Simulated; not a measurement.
**Li3SeF: from a guess to a relaxed structure**

Aim: relax a trial structure of Li3SeF and see where it ends.

Program: an electronic-structure code. Level of theory: DFT PBE, scalar-relativistic, plane waves, PAW. These are calculated values, not measurements.

## (1) The structure to begin with

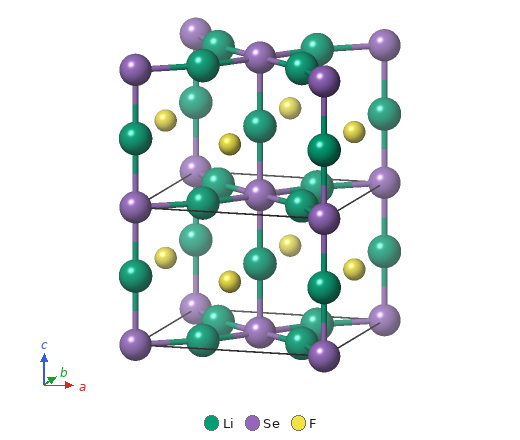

Start, viewed slightly off an axis; lithium teal, selenium purple, fluorine yellow. 1×1×2 cells are drawn. Atoms on the faces are drawn again on the opposite ones.

Structure file:

```cif
data_structure
_symmetry_space_group_name_H-M 'P4/mbm'
_symmetry_Int_Tables_number 127
_cell_length_a 6.5308
_cell_length_b 6.5308
_cell_length_c 4.6179
_cell_angle_alpha 90.000
_cell_angle_beta 90.000
_cell_angle_gamma 90.000
_cell_volume 196.96
loop_
_atom_site_label
_atom_site_type_symbol
_atom_site_symmetry_multiplicity
_atom_site_Wyckoff_symbol
_atom_site_fract_x
_atom_site_fract_y
_atom_site_fract_z
_atom_site_occupancy
Li1 Li 4 g 0.78949 0.28949 0.00000 1
Li2 Li 2 b 0.50000 0.50000 0.50000 1
Se1 Se 2 a 0.50000 0.50000 0.00000 1
F1 F 2 c 0.00000 0.50000 0.50000 1
```

The cell is invented: antiperovskite family, tilts a0a0c+ (P4/mbm, No. 127). The dimensions are guesses.

## (2) A first look at the guess

Input file input.yaml:

```yaml
crystal:
  lattice:
    - [6.53076546, 0.0, 0.0]
    - [0.0, 6.53076546, 0.0]
    - [0.0, 0.0, 4.61794854]
  atoms:
    - { symbol: Li, position: [0.78949082, 0.28949082, 0.0] }
    - { symbol: Li, position: [0.71050918, 0.78949082, 0.0] }
    - { symbol: Li, position: [0.5, 0.5, 0.5] }
    - { symbol: Li, position: [0.21050918, 0.71050918, 0.0] }
    - { symbol: Li, position: [0.28949082, 0.21050918, 0.0] }
    - { symbol: Li, position: [0.0, 0.0, 0.5] }
    - { symbol: Se, position: [0.5, 0.5, 0.0] }
    - { symbol: Se, position: [0.0, 0.0, 0.0] }
    - { symbol: F, position: [0.0, 0.5, 0.5] }
    - { symbol: F, position: [0.5, 0.0, 0.5] }
basis:
  ecutwfc: 420
kpoints:
  mp_grid: { grid: [4, 4, 4] }
hamiltonian:
  xc: pbe
scf:
  occupations: { method: gaussian, width: 0.1 }
  lower_state_search: "off"
output:
  forces: true
  stress: true
  eigenvalues: true
```

Launch:

```console
> dft run input.yaml --threads 1 --pin off --max-ram 2560MiB --backend cpu --events-out ev --progress --plain --runs-dir out
```

What it wrote, shortened:

```text
Warning: RAYON_NUM_THREADS=1 ignored (pool sized by the plan → 1); use --threads N
[...]
Pseudopotentials: kind: paw
Pseudopotential: Li, paw, valence charge 3, recommended cutoff 420 eV (normal), Li.paw
Pseudopotential: Se, paw, valence charge 16, recommended cutoff 420 eV (normal), Se.paw
Pseudopotential: F, paw, valence charge 7, recommended cutoff 420 eV (normal), F.paw
Functional definition: PBE
[...]
Crystal: 10 atoms, lattice volume = 196.960 Å³
Basis set: ecut = 420 eV, 3891 PW (Γ), exchange–correlation on 90×90×64 points (8 copies of the dense FFT grid, shifted against one another)
Bands: 42, of which v1, the nominal top of the filled ones, is band 32 counted from 1 (31 counted from 0)
Symmetry: 16 space group operations
[...]
E sigma→0 (E₀):  -13791.480477 eV
Fermi energy:    2.139466 eV
[...]
--- Forces (eV/Å), atoms counted from 1 ---
  atom   1  Li     0.31176765     0.31176765     0.00000000
  atom   2  Li    -0.31176765     0.31176765    -0.00000000
  atom   3  Li     0.00000000    -0.00000000    -0.00000000
  atom   4  Li    -0.31176765    -0.31176765    -0.00000000
  atom   5  Li     0.31176765    -0.31176765     0.00000000
  atom   6  Li    -0.00000000    -0.00000000     0.00000000
  atom   7  Se     0.00000000    -0.00000000    -0.00000000
  atom   8  Se    -0.00000000    -0.00000000     0.00000000
[...]
--- Stress (GPa, compression-positive) ---
        1.113651       0.000000       0.000000
        0.000000       1.113651       0.000000
        0.000000       0.000000       1.049128
  P = ⅓ Tr σ = 1.0921 GPa (10.921 kbar)
--- Band table (eV; the first three rows and the last of 18) ---
[...]
```

Wall time 6.1 s (1 thread of Intel Xeon at 2.60GHz (Ice Lake), shared host); peak memory 0.51 GiB.

Read-out: pressure 1.1 GPa, largest force 0.44 eV/Å, gap on this mesh 3.67 eV. The relaxation goes to the converged mesh at once.

(Part 1 of 3 ends here.)
